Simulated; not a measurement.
**Run report: CrFeO₃, geometry relaxation (part 1 of 3)**

- system: CrFeO₃ (10 atoms in the cell)
- method: DFT PBE+U, scalar-relativistic, plane waves, PAW, Ueff = 3.7 eV on Cr d; Ueff = 5.3 eV on Fe d, spin-polarised

The structure was built on a prototype by a generator; it need not be a known phase. Figures and captions count atoms from 1; the log counts them from 0 in places.

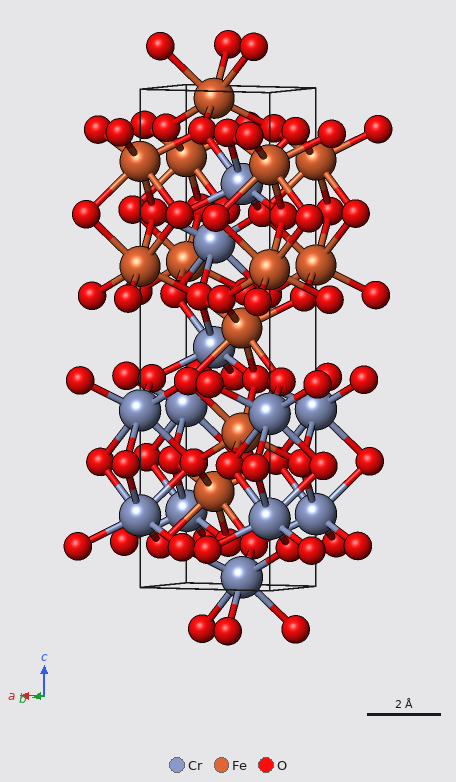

The starting structure (ball-and-stick view of the cell 3 times as large as that of the calculation, set on its symmetry axes, seen at an oblique angle; bonded neighbours outside the cell are drawn too). Near neighbours in the crystal (not all of them lie inside the picture): Cr has 6 O at 1.93 to 2.10 Å; Fe has 6 O at 1.93 to 2.10 Å; O has 2 Cr at 1.93 to 2.10 Å and 2 Fe at 1.93 to 2.10 Å.

Input
```yaml
crystal:
  lattice:
    - [2.50002062, 1.44338758, 4.55607834]
    - [-2.50002062, 1.44338758, 4.55607834]
    - [0.0, -2.88677516, 4.55607834]
  atoms:
    - { symbol: Cr, position: [0.3553, 0.3553, 0.3553], spin: 2.72 }
    - { symbol: Cr, position: [0.1447, 0.1447, 0.1447], spin: 2.72 }
    - { symbol: Fe, position: [0.6447, 0.6447, 0.6447], spin: 4.32 }
    - { symbol: Fe, position: [0.8553, 0.8553, 0.8553], spin: 4.32 }
    - { symbol: O, position: [0.5559, 0.9441, 0.25], spin: 0.2 }
    - { symbol: O, position: [0.25, 0.5559, 0.9441], spin: 0.2 }
    - { symbol: O, position: [0.9441, 0.25, 0.5559], spin: 0.2 }
    - { symbol: O, position: [0.4441, 0.0559, 0.75], spin: 0.15 }
    - { symbol: O, position: [0.75, 0.4441, 0.0559], spin: 0.15 }
    - { symbol: O, position: [0.0559, 0.75, 0.4441], spin: 0.15 }
basis:
  ecutwfc: 420
kpoints:
  mp_grid: { grid: [6, 6, 6] }
hamiltonian:
  xc: pbe
  hubbard:
    sites:
      - { species: Cr, l: d, u_eff: 3.7 }
      - { species: Fe, l: d, u_eff: 5.3 }
scf:
  occupations: { method: gaussian, width: 0.1 }
output:
  forces: true
  stress: true
  eigenvalues: true
  populations: true
magnetization:
  spin_polarized: true
relax:
  adjacent_minimum: "off"
  f_tol: 0.05
  max_steps: 80
  cell: { stress_tol: 0.5 }
```

Run on 8 threads of Arm Neoverse V1, 24 GiB of memory available, shared host.

Run as:
```bash
dft run input.yaml --threads 8 --pin off --max-ram 22528MiB --backend cpu --events-out ev --progress --plain --runs-dir out
```

Output
```
Warning: where an SCF of this run starts from atoms to list the orders of its open shells, Fe (sites 2, 3, from 0) starts with 4.00 μB on its 3d shell, in the place of the 4.32 μB that the deck gives it: its open shells can hold no more by Hund's first rule. To start from spheres of the given moment, type scf.initial_density.shell_occupations: []
Cr: projections on atomic orbitals take those of the free atom [Ne] 3s2 3p6 3d5 4s1, of charge +0.00 (hamiltonian.pseudopotentials.projection_atoms); the dataset's partial waves leave at most 7.0e-7 of an orbital's norm unspanned inside its sphere
Fe: projections on atomic orbitals take those of the free atom [Ne] 3s2 3p6 3d6 4s2, of charge +0.00 (hamiltonian.pseudopotentials.projection_atoms); the dataset's partial waves leave at most 1.1e-6 of an orbital's norm unspanned inside its sphere
O: projections on atomic orbitals take those of the free atom [He] 2s2 2p4, of charge +0.00 (hamiltonian.pseudopotentials.projection_atoms); the dataset's partial waves leave at most 1.9e-8 of an orbital's norm unspanned inside its sphere
Engine: dft, aarch64-unknown-linux-gnu
Pseudopotentials: kind: paw
Pseudopotential: Cr, paw, valence charge 14, recommended cutoff 420 eV (normal), Cr.paw
Pseudopotential: Fe, paw, valence charge 16, recommended cutoff 420 eV (normal), Fe.paw
Pseudopotential: O, paw, valence charge 6, recommended cutoff 420 eV (normal), O.paw
Functional definition: PBE
  parameter kappa = 0.804
  parameter beta = 0.06672455060314922
  exchange = pbe_x(kappa = kappa, mu = beta*pi^2/3)
  correlation = pbe_c(beta = beta)
Crystal: 10 atoms, lattice volume = 98.644 Å³
Basis set: ecut = 420 eV, 1905 PW (Γ), exchange–correlation on 80×80×80 points (8 copies of the dense FFT grid, shifted against one another)
Bands: 67, of which v1, the nominal top of the filled ones, is band 48 counted from 1 (47 counted from 0)
Symmetry: 6 space group operations
Space group: R32 (ITA 155), of the structure as read, at distance tolerance 4.6e-5 Å
Magnetic group: BNS 155.45 (UNI 1275), of the structure as read, at distance tolerance 4.6e-5 Å
k-points: 32 of 216 (time reversal used)
Non-local potential: Cr, projectors of the file, l = 0: 3, l = 1: 2, l = 2: 3, l = 3: 1
Non-local potential: Fe, projectors of the file, l = 0: 3, l = 1: 2, l = 2: 3, l = 3: 1
Non-local potential: O, projectors of the file, l = 0: 2, l = 1: 2, l = 2: 1
PAW form: soft (Blöchl's): semilocal exchange-correlation on the pseudo side does not see the compensation charge
PAW one-centre angular grid: Cr, 590 points (default); XC on 64 Gauss nodes
PAW one-centre angular grid: Fe, 590 points (default); XC on 64 Gauss nodes
PAW one-centre angular grid: O, 110 points (default); XC on 64 Gauss nodes
Initial density: superposition of atomic densities (chi_scale 0.1, normalization cell, long waves kept (reshape's long-wave potential 0.01 eV rms))
Starting moments: Σ|m| = 15.13 μB on 10 of 10 sites
Initial wavefunctions: pseudopotential atomic-orbital guess
Functional: x = pbe(κ = 0.804, μ = 0.2195149727645171), c = pbe(β = 0.06672455060314922)
SCF iter   1: F=—  HF=-19109.990547 eV  |F-HF|=—  |Δ(HF+E_count)|=         —  Δρ=9.11e-2 (↑7.39e-2 ↓9.11e-2)  dr2=2.83e1  dr2_m=6.33e-1  M=11.884 μB ∫|m|=12.236 μB  β_m=0.30  ethr=3.10e-3  ⟨swp⟩=5.6  Hψ=13388  notcnv=0  defer=35
preconditioner: auto → Kerker (q_TF=auto, 2.716 Å⁻¹)  [metal: Δε(μ)=0.007 eV  Ē_g=12.509 eV  σ=0.100 eV  W_gap=0.04  n_scr=26 (ndim 8)  ℏωp=29.9 eV  f_vac=0.000  D(μ)=11.87/eV (n_scr^D=168)]
spin=Collinear: Kerker preconditioning applied to the charge; magnetization (m = ρ↑ − ρ↓) channel mixes plain (no charge-response kernel on spin).
SCF iter   2: F=—  HF=-19110.753626 eV  |F-HF|=—  |Δ(HF+E_count)|=   7.63e-1  Δρ=9.19e-2 (↑8.06e-2 ↓9.19e-2)  dr2=6.00e0  dr2_m=5.10e0  M=16.000 μB ∫|m|=16.163 μB  β_m=0.30  ethr=3.10e-3  ⟨swp⟩=2.6  Hψ=9328  notcnv=0  defer=432
preconditioner: auto → Resta (q_TF=auto, 2.716 Å⁻¹)  ε∞=6.8  [insulator: Δε(μ)=0.902 eV  Ē_g=12.376 eV  σ=0.100 eV  W_gap=1.00  n_scr=26 (ndim 8)  ℏωp=29.9 eV  f_vac=0.000  D(μ)=0.00/eV (n_scr^D=0)  ε∞_Penn≈6.8]
spin=Collinear: Resta preconditioning applied to the charge; magnetization (m = ρ↑ − ρ↓) channel mixes plain (no charge-response kernel on spin).
SCF iter   3: F=—  HF=-19111.360518 eV  |F-HF|=—  |Δ(HF+E_count)|=   6.07e-1  Δρ=6.42e-2 (↑5.36e-2 ↓6.42e-2)  dr2=2.45e0  dr2_m=2.49e0  M=16.000 μB ∫|m|=16.132 μB  β_m=0.30  ethr=3.10e-3  ⟨swp⟩=2.0  Hψ=6647  notcnv=0  defer=426
SCF iter   4: F=—  HF=-19112.414540 eV  |F-HF|=—  |Δ(HF+E_count)|=    1.05e0  Δρ=4.59e-2 (↑4.46e-2 ↓4.59e-2)  dr2=6.84e0  dr2_m=1.54e-1  M=14.473 μB ∫|m|=14.589 μB  β_m=0.30  ethr=2.56e-3  ⟨swp⟩=2.5  Hψ=7801  notcnv=0  defer=426
SCF iter   5: F=—  HF=-19112.126910 eV  |F-HF|=—  |Δ(HF+E_count)|=   2.88e-1  Δρ=3.52e-2 (↑3.30e-2 ↓3.52e-2)  dr2=9.64e-2  dr2_m=1.01e0  M=16.000 μB ∫|m|=16.066 μB  β_m=1.00  ethr=2.56e-3  ⟨swp⟩=2.2  Hψ=6694  notcnv=0  defer=427
SCF iter   6: F=—  HF=-19112.432727 eV  |F-HF|=—  |Δ(HF+E_count)|=   3.06e-1  Δρ=9.44e-3 (↑4.97e-3 ↓9.44e-3)  dr2=1.87e-1  dr2_m=6.77e-3  M=16.000 μB ∫|m|=16.086 μB  β_m=0.30  ethr=1.00e-4  ⟨swp⟩=2.0  Hψ=8252  notcnv=0  defer=427
SCF iter   7: F=—  HF=-19112.620488 eV  |F-HF|=—  |Δ(HF+E_count)|=   1.88e-1  Δρ=6.32e-3 (↑3.25e-3 ↓6.32e-3)  dr2=8.83e-2  dr2_m=3.98e-3  M=16.000 μB ∫|m|=16.076 μB  β_m=0.30  ethr=1.00e-4  ⟨swp⟩=2.2  Hψ=5373  notcnv=0  defer=427
Mixer restart at iter 7: flushing history
spin-set hold released at iteration 7 (site moments contracting): the magnetisation degrees of freedom join the quasi-Newton model from the next iteration; the mixer history was flushed
SCF iter   8: F=—  HF=-19112.714272 eV  |F-HF|=—  |Δ(HF+E_count)|=   9.38e-2  Δρ=2.68e-3 (↑2.11e-3 ↓2.68e-3)  dr2=1.33e-2  dr2_m=2.47e-3  M=16.000 μB ∫|m|=16.066 μB  β_m=0.57  ethr=9.20e-5  ⟨swp⟩=2.3  Hψ=5901  notcnv=0  defer=427
SCF iter   9: F=—  HF=-19112.836005 eV  |F-HF|=—  |Δ(HF+E_count)|=   1.22e-1  Δρ=1.96e-3 (↑1.87e-3 ↓1.96e-3)  dr2=7.78e-3  dr2_m=1.26e-3  M=16.000 μB ∫|m|=16.051 μB  β_m=0.59  ethr=1.39e-5  ⟨swp⟩=2.0  Hψ=7993  notcnv=0  defer=425
Mixer restart at iter 9: flushing history
SCF iter  10: F=—  HF=-19111.061100 eV  |F-HF|=—  |Δ(HF+E_count)|=         —  Δρ=2.16e-3 (↑2.16e-3 ↓1.83e-3)  dr2=1.52e-3  dr2_m=2.94e-3  M=16.000 μB ∫|m|=16.032 μB  β_m=1.00  ethr=8.10e-6  ⟨swp⟩=2.5  Hψ=7823  notcnv=0  defer=425
Mixer restart at iter 10: flushing history
SCF iter  11: F=—  HF=-19112.844328 eV  |F-HF|=—  |Δ(HF+E_count)|=    1.78e0  Δρ=1.09e-3 (↑1.09e-3 ↓3.88e-4)  dr2=8.40e-4  dr2_m=2.42e-4  M=16.000 μB ∫|m|=16.034 μB  β_m=0.59  ethr=5.21e-5  ⟨swp⟩=1.5  Hψ=5488  notcnv=0  defer=424
SCF iter  12: F=—  HF=-19112.844614 eV  |F-HF|=—  |Δ(HF+E_count)|=   2.86e-4  Δρ=6.74e-4 (↑6.74e-4 ↓4.69e-4)  dr2=5.59e-4  dr2_m=1.35e-4  M=16.000 μB ∫|m|=16.036 μB  β_m=0.62  ethr=8.75e-7  ⟨swp⟩=2.0  Hψ=6672  notcnv=0  defer=424
SCF iter  13: F=—  HF=-19112.844702 eV  |F-HF|=—  |Δ(HF+E_count)|=   8.84e-5  Δρ=2.86e-4 (↑2.86e-4 ↓1.97e-4)  dr2=6.27e-5  dr2_m=2.44e-5  M=16.000 μB ∫|m|=16.036 μB  β_m=0.68  ethr=5.82e-7  ⟨swp⟩=2.2  Hψ=5969  notcnv=0  defer=424
SCF iter  14: F=—  HF=-19112.844754 eV  |F-HF|=—  |Δ(HF+E_count)|=   5.17e-5  Δρ=1.43e-4 (↑1.43e-4 ↓9.49e-5)  dr2=1.87e-5  dr2_m=7.18e-6  M=16.000 μB ∫|m|=16.037 μB  β_m=0.71  ethr=6.53e-8  ⟨swp⟩=2.0  Hψ=5807  notcnv=0  defer=424
SCF iter  15: F=—  HF=-19112.844768 eV  |F-HF|=—  |Δ(HF+E_count)|=   1.39e-5  Δρ=5.63e-5 (↑4.94e-5 ↓5.63e-5)  dr2=3.61e-6  dr2_m=1.44e-6  M=16.000 μB ∫|m|=16.038 μB  β_m=0.73  ethr=1.95e-8  ⟨swp⟩=2.0  Hψ=5900  notcnv=0  defer=424
SCF iter  16: F=—  HF=-19153.948556 eV  |F-HF|=—  |Δ(HF+E_count)|=         —  Δρ=2.84e-1 (↑2.84e-1 ↓2.73e-1)  dr2=1.22e-1  dr2_m=7.03e1  M=4.000 μB ∫|m|=14.963 μB  β_m=1.00  ethr=3.76e-9  ⟨swp⟩=2.1  Hψ=5848  notcnv=0  defer=424
Mixer restart at iter 16: flushing history
SCF iter  17: F=—  HF=-19113.288425 eV  |F-HF|=—  |Δ(HF+E_count)|=    4.07e1  Δρ=2.20e-2 (↑4.95e-3 ↓2.20e-2)  dr2=3.46e-1  dr2_m=1.27e-1  M=4.000 μB ∫|m|=15.546 μB  β_m=0.73  ethr=5.21e-5  ⟨swp⟩=3.2  Hψ=10146  notcnv=0  defer=424
SCF iter  18: F=—  HF=-19113.301669 eV  |F-HF|=—  |Δ(HF+E_count)|=   1.32e-2  Δρ=1.09e-2 (↑1.09e-2 ↓9.81e-3)  dr2=3.77e-1  dr2_m=7.81e-3  M=4.000 μB ∫|m|=15.534 μB  β_m=0.60  ethr=5.21e-5  ⟨swp⟩=2.7  Hψ=8978  notcnv=0  defer=428
SCF iter  19: F=—  HF=-19113.224724 eV  |F-HF|=—  |Δ(HF+E_count)|=   7.69e-2  Δρ=2.72e-3 (↑2.71e-3 ↓2.72e-3)  dr2=4.78e-3  dr2_m=6.05e-3  M=4.000 μB ∫|m|=15.601 μB  β_m=0.75  ethr=5.21e-5  ⟨swp⟩=2.0  Hψ=8158  notcnv=0  defer=428
SCF iter  20: F=—  HF=-19113.227365 eV  |F-HF|=—  |Δ(HF+E_count)|=   2.64e-3  Δρ=1.50e-3 (↑1.50e-3 ↓1.28e-3)  dr2=2.90e-3  dr2_m=7.60e-4  M=4.000 μB ∫|m|=15.656 μB  β_m=0.67  ethr=4.97e-6  ⟨swp⟩=2.0  Hψ=5879  notcnv=0  defer=428
SCF iter  21: F=—  HF=-19113.227069 eV  |F-HF|=—  |Δ(HF+E_count)|=   2.96e-4  Δρ=4.66e-4 (↑2.63e-4 ↓4.66e-4)  dr2=1.58e-4  dr2_m=8.80e-5  M=4.000 μB ∫|m|=15.668 μB  β_m=0.71  ethr=3.02e-6  ⟨swp⟩=2.0  Hψ=5834  notcnv=0  defer=428
SCF iter  22: F=—  HF=-19113.227130 eV  |F-HF|=—  |Δ(HF+E_count)|=   6.15e-5  Δρ=3.11e-4 (↑1.32e-4 ↓3.11e-4)  dr2=1.08e-4  dr2_m=1.99e-5  M=4.000 μB ∫|m|=15.677 μB  β_m=0.77  ethr=1.64e-7  ⟨swp⟩=2.0  Hψ=6804  notcnv=0  defer=428
SCF iter  23: F=—  HF=-19113.227141 eV  |F-HF|=—  |Δ(HF+E_count)|=   1.10e-5  Δρ=1.26e-4 (↑8.59e-5 ↓1.26e-4)  dr2=2.56e-5  dr2_m=2.36e-6  M=4.000 μB ∫|m|=15.682 μB  β_m=0.65  ethr=1.13e-7  ⟨swp⟩=2.0  Hψ=6676  notcnv=0  defer=428
SCF iter  24: F=—  HF=-19113.227138 eV  |F-HF|=—  |Δ(HF+E_count)|=   3.27e-6  Δρ=3.22e-5 (↑3.22e-5 ↓3.00e-5)  dr2=1.02e-6  dr2_m=4.26e-7  M=4.000 μB ∫|m|=15.682 μB  β_m=0.82  ethr=2.67e-8  ⟨swp⟩=2.0  Hψ=5632  notcnv=0  defer=428
SCF iter  25: F=—  HF=-19113.227139 eV  |F-HF|=—  |Δ(HF+E_count)|=         —  Δρ=8.86e-6 (↑5.94e-6 ↓8.86e-6)  dr2=8.96e-8  dr2_m=2.17e-8  M=4.000 μB ∫|m|=15.683 μB  β_m=1.00  ethr=1.06e-9  ⟨swp⟩=2.0  Hψ=6228  notcnv=0  defer=428
Mixer restart at iter 25: flushing history
SCF iter  26: F=—  HF=-19111.670413 eV  |F-HF|=—  |Δ(HF+E_count)|=         —  Δρ=1.89e-2 (↑3.54e-6 ↓1.89e-2)  dr2=3.73e-1  dr2_m=8.10e-2  M=4.000 μB ∫|m|=16.254 μB  ethr=5.21e-5  ⟨swp⟩=1.5  Hψ=5477  notcnv=0  defer=428
Mixer restart at iter 26: flushing history
SCF iter  27: F=—  HF=-19113.227139 eV  |F-HF|=—  |Δ(HF+E_count)|=         —  Δρ=1.37e-5 (↑5.99e-6 ↓1.37e-5)  dr2=2.36e-7  dr2_m=3.36e-8  M=4.000 μB ∫|m|=15.683 μB  β_m=0.82  ethr=9.34e-11  ⟨swp⟩=3.0  Hψ=7060  notcnv=0  defer=428
SCF iter  28: F=—  HF=-19113.227139 eV  |F-HF|=—  |Δ(HF+E_count)|=   6.89e-8  Δρ=9.61e-6 (↑7.00e-6 ↓9.61e-6)  dr2=1.87e-7  dr2_m=7.25e-9  M=4.000 μB ∫|m|=15.683 μB  β_m=0.68  ethr=9.34e-11  ⟨swp⟩=2.0  Hψ=8064  notcnv=0  defer=428
SCF iter  29: F=-19113.227139 eV  HF=-19113.227139 eV  |F-HF|=3.23e-9  |Δ(HF+E_count)|=   3.44e-8  Δρ=3.71e-6 (↑1.88e-6 ↓3.71e-6)  dr2=2.00e-8  dr2_m=3.22e-9  M=4.000 μB ∫|m|=15.683 μB  ethr=9.34e-11  ⟨swp⟩=9.0  Hψ=17424  notcnv=0
SCF 1 converged in 29 iterations: F = -19113.227139 eV  dr2 = 2.00e-8
  greatest PAW one-centre occupation: 1.002 electrons in one spin orbital (limit 2), on the Fe atom at site 3 (counted from 0), in its partial waves of l = 1
relax step   1: F+E_penalty+E_count = -19113.22713930 eV  Δ(F+E_penalty+E_count) = +0.000e0 eV  max|allowed force component| = 1.675e0 eV/Å  Δτ_max = 0.0000 Å  P = +11.253 GPa  Ω = 98.644 Å³  (29 SCF iters, dr2 threshold 1.00e-7 eV, accepted)
Crystal: 10 atoms, lattice volume = 101.596 Å³
Basis set: ecut = 420 eV, 1947 PW (Γ), exchange–correlation on 80×80×80 points (8 copies of the dense FFT grid, shifted against one another)
Initial density: handed on by an earlier stage of this run
Starting moments: Σ|m| = 15.13 μB on 10 of 10 sites; this step starts from the density that it was given
Initial wavefunctions: those handed on with the density
iter 1 solved again at ethr=4.13e-5 eV; its pass at ethr=3.10e-3 eV (dr2=3.97e-2 eV) is discarded
```

The PBE+U cell relaxation behind this (10 atoms in its input) took 95 s of wall time on 8 threads of Arm Neoverse V1. The machine was shared, so the time is rough. The program was a development build.
